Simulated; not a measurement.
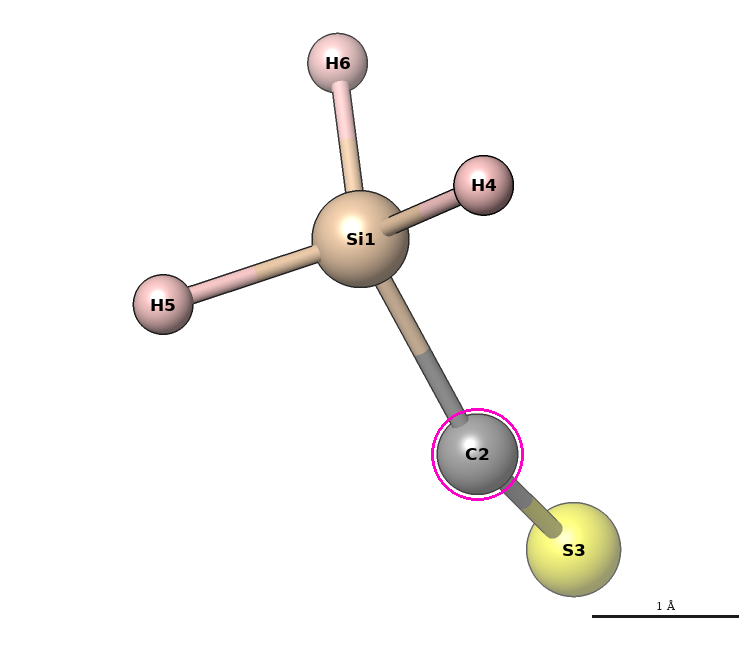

Orthographic view. Distant atoms are faded towards the background colour. Charge 0, doublet. Computed geometry: PBE-D4/def2-SVP optimisation. No frequency run is at hand to confirm it as a minimum.

Question: Name the neighbours of the circled atom.

Answer: The circled atom is C2; it is bonded to Si1, S3.

Question: Which atom is farthest from the viewer?

Answer: S3, 1.7 Å behind the mean position.

Question: Which atom is nearest the viewer?

Answer: H4, 1.5 Å in front of the mean position.

Cost: the run behind this (6 atoms in its input) took 17 s of wall time on 2 threads of Arm Neoverse V1. The host was shared, and the program was a development build.
